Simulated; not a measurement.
# CH₆GeN (doublet): what the fields show

```xyz
9

C    -0.4119    0.9821   -0.9249
N    -0.9141   -0.1114   -0.1608
Ge    0.3252   -1.0314    0.8820
H    -1.1346    1.2931   -1.6863
H     0.5628    0.8008   -1.4029
H    -0.2605    1.8476   -0.2569
H     1.7470   -0.9432    0.2833
H    -0.1374   -2.4912    0.9662
H     0.3119   -0.3928    2.2833
```

Geometry: PBE0-D4/def2-TZVP.

Theory: UKS PBE0-D4/def2-TZVPP.

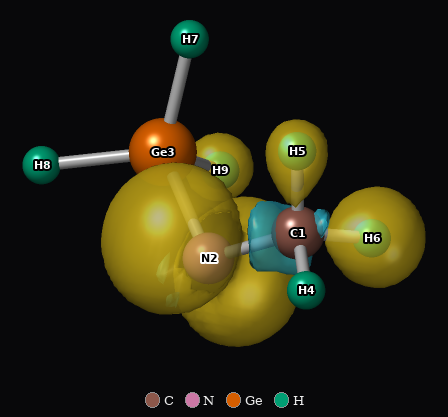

Figure 1. Isosurfaces of the spin density (α minus β) at +0.02 (yellow) and −0.02 e/Å³ (cyan), seen at an oblique angle.

### Describe the spin distribution.

The unpaired spin (1 electron) lies mostly on N2 (about 0.8), in electrons by Hirshfeld's partition.

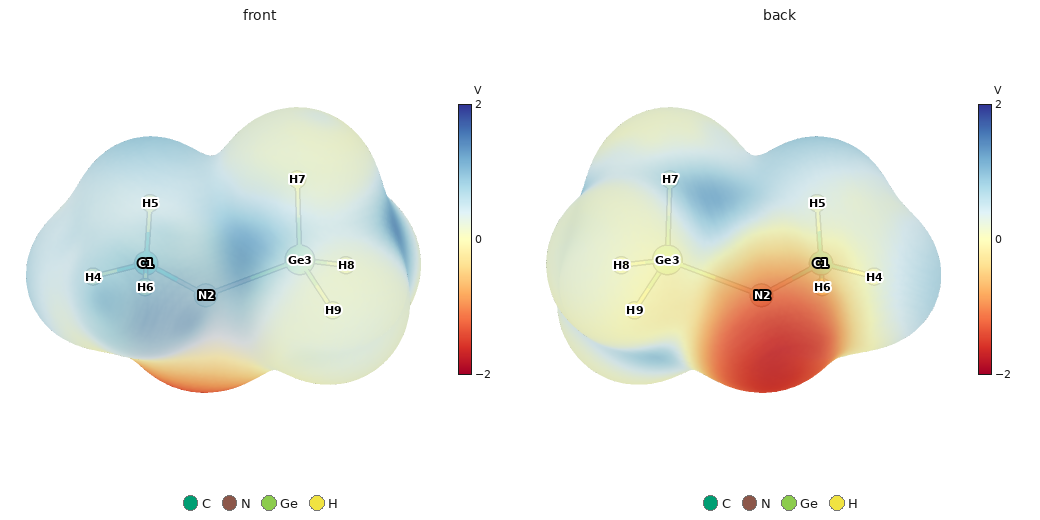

Figure 2. The electrostatic potential painted on the density surface at 0.002 e/bohr³, seen from the front and from behind; red is negative and blue positive.

### Where is the surface potential most negative and most positive?

The most negative region (about −1.7 V) lies over N2, the most positive (about +1.2 V) over Ge3. N2 is a likely acceptor of a hydrogen bond.

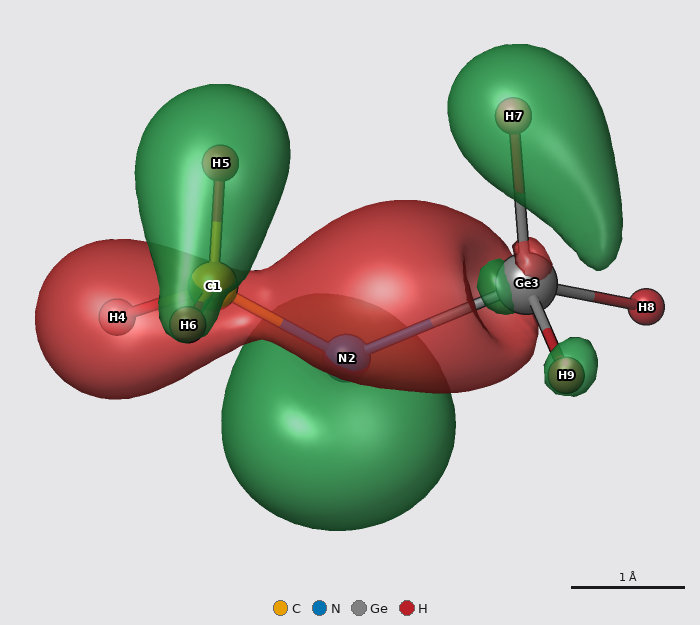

Figure 3. The HOMO (α) at ±0.1 Å⁻³ᐟ² (green and red are the two phases), seen across its widest extent.

### What is the character of this orbital?

It lies mainly on N2 (about 60 %), Ge3 (about 15 %) and C1 (about 10 %). Its energy is −7.48 eV.

The PBE0-D4/def2-TZVPP single point behind this (9 atoms in its input) took 5.5 s on 4 threads of Arm Neoverse V1. Command: `dft run in.yaml --threads 4 --pin off --events-out ev --progress --plain --max-ram 10444MiB`. The host was shared, and the program was a development build.
